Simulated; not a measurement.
**TiNH3F4: nudged elastic band**

System: TiNH3F4.
Method: RKS BHLYP/def2-SVP.

It belongs to a series of runs on one base structure; here: band between the two ends.

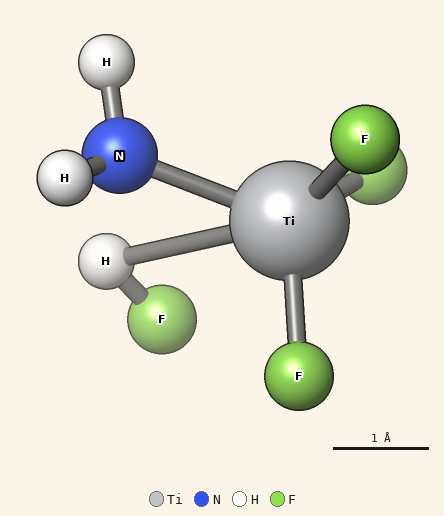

*The structure as given in the input (ball-and-stick view, seen at a tilt). Sticks mark near contacts.*

Bond lengths as drawn: F–H 0.95 Å, F–Ti 1.73 Å, H–N 1.01 Å, H–Ti 2.35 Å and N–Ti 1.91 Å.

### Results in brief

| quantity | value |
| --- | --- |
| outcome | converged |
| highest image above the start | 0.036 eV |
| highest image above the end | 1.715 eV |
| hardware | 4 threads of Intel Xeon (Emerald Rapids), 32 GiB of memory available, shared host |
| wall time | 2.6 min (CPU time 9 min) |
| peak memory | 0.33 GiB |

### Remarks

Whether the highest image is a saddle point, and of what order, was not checked.

### The input
```yaml
crystal:
  periodic: [false, false, false]
  atoms:
    - { symbol: Ti, position_ang: [-0.074881, -0.024058, 0.177987] }
    - { symbol: "N", position_ang: [-0.093692, -0.030966, 2.091416] }
    - { symbol: H, position_ang: [0.144609, -0.894289, 2.566892] }
    - { symbol: H, position_ang: [0.359469, 0.736368, 2.575045] }
    - { symbol: F, position_ang: [1.600912, -0.180842, -0.206819] }
    - { symbol: F, position_ang: [-0.446572, 1.526786, -0.485414] }
    - { symbol: F, position_ang: [-0.736174, -1.46839, -0.499366] }
    - { symbol: F, position_ang: [-2.327446, 0.193476, 0.986163] }
    - { symbol: H, position_ang: [-1.793426, 0.152614, 1.770097] }
basis:
  gaussian: { orbitals: def2-SVP }
hamiltonian:
  xc: { name: BHLYP }
neb:
  order_check: false
  images: 5
  f_tol: 0.05
  max_iterations: 60
  final_atoms:
    - { symbol: Ti, position_ang: [-0.43451309, 0.23384401, -0.01905083] }
    - { symbol: "N", position_ang: [-0.30070798, -0.28167489, 2.23262731] }
    - { symbol: H, position_ang: [-0.3033735, -1.2848458, 2.37189643] }
    - { symbol: H, position_ang: [0.55023672, 0.09099213, 2.63606821] }
    - { symbol: F, position_ang: [1.07758374, 1.021753, 0.34587706] }
    - { symbol: F, position_ang: [-0.53531989, 0.62040775, -1.70513096] }
    - { symbol: F, position_ang: [-0.43204152, -1.50539664, -0.14322538] }
    - { symbol: F, position_ang: [-1.90197363, 1.00624262, 0.51990112] }
    - { symbol: H, position_ang: [-1.08709185, 0.10937681, 2.73703805] }
  initial_path:
    images:
      - { positions_ang: [[-0.074881, -0.024058, 0.177987], [-0.093692, -0.030966, 2.091416], [0.144609, -0.894289, 2.566892], [0.359469, 0.736368, 2.575045], [1.600912, -0.180842, -0.206819], [-0.446572, 1.526786, -0.485414], [-0.736174, -1.46839, -0.499366], [-2.327446, 0.193476, 0.986163], [-1.793426, 0.152614, 1.770097]] }
      - { positions_ang: [[-0.05012503, -0.01458758, 0.1185829], [-0.06217198, -0.02268865, 2.1975278], [-0.19552634, -0.68944906, 2.69096286], [0.53237421, 0.57854156, 2.696826], [1.64217868, -0.11820565, -0.34143926], [-0.58536036, 1.517944, -0.52447322], [-0.77839528, -1.47436391, -0.53810667], [-2.22546406, 0.13157005, 0.88165467], [-1.64471085, 0.10193823, 1.79446592]] }
      - { positions_ang: [[-0.02536906, -0.00511716, 0.05917879], [-0.03065195, -0.01441129, 2.30363961], [-0.53566168, -0.48460911, 2.81503372], [0.70527942, 0.42071511, 2.818607], [1.68344536, -0.0555693, -0.47605951], [-0.72414873, 1.509102, -0.56353244], [-0.82061656, -1.48033781, -0.57684735], [-2.12348211, 0.06966409, 0.77714635], [-1.49599569, 0.05126246, 1.81883483]] }
      - { positions_ang: [[-0.0006131, 0.00435327, -0.00022531], [0.00086807, -0.00613394, 2.40975141], [-0.87579701, -0.27976917, 2.93910458], [0.87818462, 0.26288867, 2.94038801], [1.72471205, 0.00706705, -0.61067977], [-0.86293709, 1.50026, -0.60259166], [-0.86283784, -1.48631172, -0.61558802], [-2.02150017, 0.00775814, 0.67263802], [-1.34728054, 0.00058669, 1.84320375]] }
      - { positions_ang: [[-0.14524643, 0.08085018, -0.00650049], [-0.09965728, -0.09798092, 2.35071005], [-0.68498918, -0.61479471, 2.7500352], [0.76886865, 0.20558982, 2.83894807], [1.50900261, 0.3452957, -0.29182749], [-0.75373135, 1.20697592, -0.97010476], [-0.71923907, -1.49267336, -0.45813381], [-1.98165799, 0.3405863, 0.62172572], [-1.26055097, 0.03685007, 2.14114852]] }
      - { positions_ang: [[-0.28987976, 0.15734709, -0.01277566], [-0.20018263, -0.1898279, 2.29166868], [-0.49418134, -0.94982026, 2.56096581], [0.65955269, 0.14829098, 2.73750814], [1.29329318, 0.68352435, 0.02702478], [-0.64452562, 0.91369183, -1.33761786], [-0.57564029, -1.499035, -0.30067959], [-1.94181581, 0.67341446, 0.57081342], [-1.17382141, 0.07311344, 2.43909328]] }
      - { positions_ang: [[-0.43451309, 0.23384401, -0.01905083], [-0.30070798, -0.28167489, 2.23262731], [-0.3033735, -1.2848458, 2.37189643], [0.55023672, 0.09099213, 2.63606821], [1.07758374, 1.021753, 0.34587706], [-0.53531989, 0.62040775, -1.70513096], [-0.43204152, -1.50539664, -0.14322538], [-1.90197363, 1.00624262, 0.51990112], [-1.08709185, 0.10937681, 2.73703805]] }
```

Launched with:
```bash
dft run input.yaml --threads 4 --pin off --max-ram 5120MiB --backend cpu --events-out ev --progress --plain --runs-dir out
```

### Log
```
Engine: dft, x86_64-unknown-linux-gnu
Functional definition: BHLYP
  parameter a = 0.5
  exchange = (1 - a)*b88_x + a*exact_x
  correlation = lyp_c
1279 factors; integrals over basis functions are off by at most 3.4e-4 eV
mean field evaluation 1: about -35497.2109 eV, gradient 8.1e1 eV
mean field evaluation 2: about -35404.6385 eV, gradient 2.6e2 eV
mean field evaluation 4: about -35509.2534 eV, gradient 7.9e0 eV
mean field evaluation 8: about -35509.4864 eV, gradient 6.3e-1 eV
mean field evaluation 16: about -35509.4876 eV, gradient 1.4e-4 eV
mean field -35509.48756653 eV, -1304.9495988748 hartree, gradient 4.0e-5 eV, S^2 0.000000; 0 other end points of the search recorded, 0 dependent functions left out
the calculation of the forces begins
reference -35509.48780775 eV, -1304.9496077395 hartree; 34, 34 occupied and 82, 82 virtual orbitals, 1279 factors
1279 factors; integrals over basis functions are off by at most 8.0e-4 eV
mean field evaluation 32: about -35511.1663 eV, gradient 2.7e-3 eV
mean field -35511.16633768 eV, -1305.0112925767 hartree, gradient 6.6e-5 eV, S^2 0.000000; 0 other end points of the search recorded, 0 dependent functions left out
[... from here on the field's lines of each further geometry are left out, up to the last ...]
NEB iter   1: max|band force component| = 1.109e1 eV/Å  barrier→ = 4.6952 eV  barrier← = 6.3740 eV  Δτ_max = 0.1973 Å  (228 SCF iters)
NEB iter   2: max|band force component| = 3.396e0 eV/Å  barrier→ = 1.8790 eV  barrier← = 3.5578 eV  Δτ_max = 0.2000 Å  (207 SCF iters)
NEB iter   3: max|band force component| = 2.269e0 eV/Å  barrier→ = 1.2030 eV  barrier← = 2.8817 eV  Δτ_max = 0.2000 Å  (185 SCF iters)
NEB iter   4: max|band force component| = 1.303e0 eV/Å  barrier→ = 1.0975 eV  barrier← = 2.7763 eV  Δτ_max = 0.1869 Å  (178 SCF iters)
NEB iter   5: max|band force component| = 2.255e0 eV/Å  barrier→ = 0.7220 eV  barrier← = 2.4007 eV  Δτ_max = 0.0991 Å  (183 SCF iters)
NEB iter   6: max|band force component| = 2.562e0 eV/Å  barrier→ = 0.3975 eV  barrier← = 2.0763 eV  Δτ_max = 0.0998 Å  (180 SCF iters)
NEB iter   7: max|band force component| = 1.768e0 eV/Å  barrier→ = 0.2259 eV  barrier← = 1.9046 eV  Δτ_max = 0.2000 Å  (178 SCF iters)
NEB iter   8: max|band force component| = 5.559e0 eV/Å  barrier→ = 0.0729 eV  barrier← = 1.7517 eV  Δτ_max = 0.0994 Å  (188 SCF iters)
NEB iter   9: max|band force component| = 1.579e0 eV/Å  barrier→ = 0.0688 eV  barrier← = 1.7476 eV  Δτ_max = 0.2000 Å  (177 SCF iters)
NEB iter  10: max|band force component| = 9.169e-1 eV/Å  barrier→ = 0.0570 eV  barrier← = 1.7357 eV  Δτ_max = 0.1984 Å  (181 SCF iters)
NEB iter  11: max|band force component| = 5.470e-1 eV/Å  barrier→ = 0.0462 eV  barrier← = 1.7250 eV  Δτ_max = 0.1710 Å  (183 SCF iters)
NEB iter  12: max|band force component| = 6.372e-1 eV/Å  barrier→ = 0.0763 eV  barrier← = 1.7551 eV  Δτ_max = 0.0843 Å  (172 SCF iters)
NEB iter  13: max|band force component| = 3.015e-1 eV/Å  barrier→ = 0.0509 eV  barrier← = 1.7297 eV  CI = image 1  Δτ_max = 0.1669 Å  (180 SCF iters)
NEB iter  14: max|band force component| = 1.307e0 eV/Å  barrier→ = 0.1404 eV  barrier← = 1.8191 eV  CI = image 1  Δτ_max = 0.0842 Å  (177 SCF iters)
NEB iter  15: max|band force component| = 5.334e-1 eV/Å  barrier→ = 0.1207 eV  barrier← = 1.7995 eV  CI = image 1  Δτ_max = 0.1722 Å  (181 SCF iters)
NEB iter  16: max|band force component| = 1.058e0 eV/Å  barrier→ = 0.1331 eV  barrier← = 1.8119 eV  CI = image 1  Δτ_max = 0.0739 Å  (177 SCF iters)
NEB iter  17: max|band force component| = 3.235e-1 eV/Å  barrier→ = 0.0961 eV  barrier← = 1.7749 eV  CI = image 1  Δτ_max = 0.0700 Å  (172 SCF iters)
NEB iter  18: max|band force component| = 2.238e-1 eV/Å  barrier→ = 0.0707 eV  barrier← = 1.7495 eV  CI = image 1  Δτ_max = 0.0854 Å  (177 SCF iters)
NEB iter  19: max|band force component| = 2.035e-1 eV/Å  barrier→ = 0.0659 eV  barrier← = 1.7446 eV  CI = image 1  Δτ_max = 0.0424 Å  (174 SCF iters)
NEB iter  20: max|band force component| = 1.598e-1 eV/Å  barrier→ = 0.0566 eV  barrier← = 1.7354 eV  CI = image 1  Δτ_max = 0.0847 Å  (178 SCF iters)
NEB iter  21: max|band force component| = 9.652e-2 eV/Å  barrier→ = 0.0444 eV  barrier← = 1.7232 eV  CI = image 1  Δτ_max = 0.0844 Å  (174 SCF iters)
NEB iter  22: max|band force component| = 9.595e-2 eV/Å  barrier→ = 0.0378 eV  barrier← = 1.7166 eV  CI = image 1  Δτ_max = 0.0846 Å  (174 SCF iters)
NEB iter  23: max|band force component| = 8.033e-2 eV/Å  barrier→ = 0.0363 eV  barrier← = 1.7151 eV  CI = image 1  Δτ_max = 0.0848 Å  (177 SCF iters)
NEB iter  24: max|band force component| = 6.837e-2 eV/Å  barrier→ = 0.0362 eV  barrier← = 1.7149 eV  CI = image 1  Δτ_max = 0.0777 Å  (181 SCF iters)
NEB iter  25: max|band force component| = 6.465e-2 eV/Å  barrier→ = 0.0362 eV  barrier← = 1.7149 eV  CI = image 1  Δτ_max = 0.0227 Å  (169 SCF iters)
the calculation of the forces begins
reference -35511.16384789 eV, -1305.0112010787 hartree; 34, 34 occupied and 82, 82 virtual orbitals, 1279 factors
1279 factors; integrals over basis functions are off by at most 6.3e-4 eV
mean field evaluation 1120: about -35509.4514 eV, gradient 4.2e-5 eV
mean field -35509.45140976 eV, -1304.9482701379 hartree, gradient 4.7e-5 eV, S^2 0.000000; 1 other end points of the search recorded, 0 dependent functions left out
the calculation of the forces begins
reference -35509.45165133 eV, -1304.9482790155 hartree; 34, 34 occupied and 82, 82 virtual orbitals, 1279 factors
NEB iter  26: max|band force component| = 4.899e-2 eV/Å  barrier→ = 0.0362 eV  barrier← = 1.7149 eV  CI = image 1  Δτ_max = 0.0000 Å  (359 SCF iters)
```

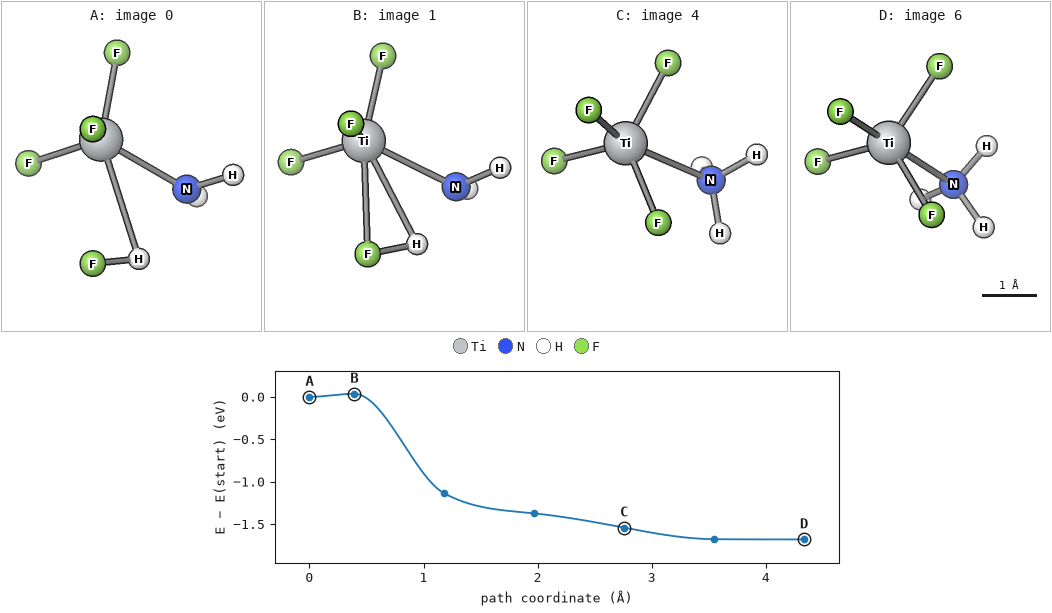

*Images of the last band (counted from 0; ball-and-stick, seen at a tilt) above the energy along the path; the line is a cubic interpolation that uses the forces.*

The highest image is number 1, 0.036 eV above the start and 1.715 eV above the end (the climbing image); the end lies 1.679 eV below the start. The path is 4.33 Å long. The band converged in 26 iterations.

```
Total energy: -35509.45165133 eV, -1304.9482790155 hartree
Atom 0 at    -0.188682    -0.019085     0.150499 Å, force     0.000385    -0.000011     0.001423 eV/Å
Atom 1 at    -0.173484    -0.020754     2.138665 Å, force     0.000805    -0.000371    -0.001251 eV/Å
Atom 2 at     0.142703    -0.878286     2.578242 Å, force    -0.000418    -0.000132    -0.000253 eV/Å
Atom 3 at     0.317813     0.750222     2.577776 Å, force    -0.000174    -0.000050    -0.000028 eV/Å
Atom 4 at     1.510345    -0.205025    -0.091151 Å, force     0.000145     0.000290    -0.000076 eV/Å
Atom 5 at    -0.454653     1.504448    -0.607919 Å, force     0.000040    -0.000080    -0.000048 eV/Å
Atom 6 at    -0.777417    -1.448712    -0.608924 Å, force    -0.000037    -0.000024     0.000289 eV/Å
Atom 7 at    -2.186037     0.198492     1.007805 Å, force    -0.001092    -0.000298    -0.000157 eV/Å
Atom 8 at    -1.557789     0.129398     1.831007 Å, force     0.000346     0.000674     0.000101 eV/Å
Dipole moment:     0.238784    -0.025772     0.711544 e Å
this run last wrote the band of iteration 26 to [file]
```

### The last band as extended XYZ (Å, eV, eV/Å)
```
9
Properties=species:S:1:pos:R:3:forces:R:3 image=0 energy=-35509.48757
Ti   -0.0749   -0.0241    0.1780   -0.0197  -0.0012   0.0036
N    -0.0937   -0.0310    2.0914    0.0058   0.0028   0.0039
H     0.1446   -0.8943    2.5669    0.0013  -0.0038  -0.0028
H     0.3595    0.7364    2.5750   -0.0062   0.0034  -0.0015
F     1.6009   -0.1808   -0.2068    0.0103  -0.0022  -0.0042
F    -0.4466    1.5268   -0.4854    0.0049  -0.0013   0.0009
F    -0.7362   -1.4684   -0.4994    0.0034   0.0025   0.0001
F    -2.3274    0.1935    0.9862    0.0021   0.0011   0.0054
H    -1.7934    0.1526    1.7701   -0.0018  -0.0013  -0.0054
9
Properties=species:S:1:pos:R:3:forces:R:3 image=1 energy=-35509.45141
Ti   -0.1887   -0.0191    0.1505    0.0004   0.0000   0.0014
N    -0.1735   -0.0208    2.1387    0.0008  -0.0004  -0.0013
H     0.1427   -0.8783    2.5782   -0.0004  -0.0001  -0.0003
H     0.3178    0.7502    2.5778   -0.0002  -0.0001   0.0000
F     1.5103   -0.2050   -0.0912    0.0001   0.0003  -0.0001
F    -0.4547    1.5044   -0.6079    0.0000  -0.0001   0.0000
F    -0.7774   -1.4487   -0.6089    0.0000   0.0000   0.0003
F    -2.1860    0.1985    1.0078   -0.0011  -0.0003  -0.0002
H    -1.5578    0.1294    1.8310    0.0003   0.0007   0.0001
9
Properties=species:S:1:pos:R:3:forces:R:3 image=2 energy=-35510.62324
Ti   -0.4139   -0.0159    0.0456   -0.2638   0.0348  -0.1267
N    -0.2117    0.0070    2.1900   -0.0580   0.0212   0.0695
H     0.1254   -0.8524    2.6067   -0.0272  -0.0018   0.0211
H     0.3281    0.7768    2.5673   -0.0263   0.0009   0.0181
F     1.3389   -0.2382    0.0799   -0.1845   0.0279   0.2305
F    -0.4238    1.4756   -0.8203    0.0293   0.0059  -0.2167
F    -0.8047   -1.4965   -0.7477    0.0243  -0.0231  -0.2141
F    -2.0888    0.2176    0.7337    0.1101  -0.0237  -0.3582
H    -1.2168    0.1368    2.3208    0.3961  -0.0421   0.5766
9
Properties=species:S:1:pos:R:3:forces:R:3 image=3 energy=-35510.85964
Ti   -0.4783    0.0249    0.0011   -0.0110   0.0240  -0.0099
N    -0.2466   -0.0537    2.2303   -0.0010  -0.0118   0.0178
H     0.1735   -0.9131    2.5642    0.0079  -0.0231  -0.0082
H     0.3658    0.6997    2.5239    0.0032  -0.0266  -0.0059
F     1.2741   -0.0612    0.2355   -0.0103   0.0545   0.0332
F    -0.4024    1.1968   -1.2681   -0.0052  -0.0417  -0.0751
F    -0.8578   -1.5490   -0.5930    0.0062  -0.0033   0.0175
F    -2.0418    0.5894    0.6220    0.0049   0.0581  -0.0276
H    -1.1538    0.0769    2.6600    0.0052  -0.0301   0.0583
9
Properties=species:S:1:pos:R:3:forces:R:3 image=4 energy=-35511.02714
Ti   -0.4674    0.1140   -0.0230    0.0118   0.0543   0.0007
N    -0.2749   -0.1835    2.2403    0.0034  -0.0401   0.0017
H     0.1717   -1.0442    2.5311   -0.0100  -0.0504   0.0030
H     0.3126    0.5756    2.5681   -0.0120  -0.0463  -0.0004
F     1.2523    0.3320    0.2633   -0.0108   0.1216   0.0050
F    -0.4818    0.9213   -1.5550   -0.0285  -0.0974  -0.0950
F    -0.8236   -1.5434   -0.3592    0.0090  -0.0047   0.0845
F    -1.8826    0.9395    0.6116    0.0472   0.1208  -0.0137
H    -1.1735   -0.1007    2.6988   -0.0101  -0.0577   0.0142
9
Properties=species:S:1:pos:R:3:forces:R:3 image=5 energy=-35511.16361
Ti   -0.4405    0.2169   -0.0212    0.0104   0.0510   0.0031
N    -0.2946   -0.2629    2.2299   -0.0013  -0.0244  -0.0027
H     0.0629   -1.1989    2.3774   -0.0039  -0.0067   0.0128
H     0.3264    0.3848    2.7002    0.0001  -0.0034  -0.0166
F     1.1920    0.7544    0.2745   -0.0020  -0.0028  -0.0111
F    -0.5434    0.6003   -1.7088   -0.0030  -0.0053   0.0016
F    -0.7234   -1.5000   -0.1121    0.0065  -0.0064   0.0263
F    -1.7440    1.2172    0.5621   -0.0052   0.0027  -0.0127
H    -1.2027   -0.2012    2.6742   -0.0015  -0.0047  -0.0006
9
Properties=species:S:1:pos:R:3:forces:R:3 image=6 energy=-35511.16634
Ti   -0.4345    0.2338   -0.0191    0.0022  -0.0032   0.0128
N    -0.3007   -0.2817    2.2326    0.0000  -0.0009   0.0036
H    -0.3034   -1.2848    2.3719    0.0000   0.0000  -0.0027
H     0.5502    0.0910    2.6361    0.0004   0.0009  -0.0026
F     1.0776    1.0218    0.3459   -0.0002   0.0006  -0.0003
F    -0.5353    0.6204   -1.7051   -0.0001   0.0017  -0.0087
F    -0.4320   -1.5054   -0.1432   -0.0008  -0.0001  -0.0001
F    -1.9020    1.0062    0.5199   -0.0008   0.0004   0.0001
H    -1.0871    0.1094    2.7370   -0.0007   0.0006  -0.0021
```
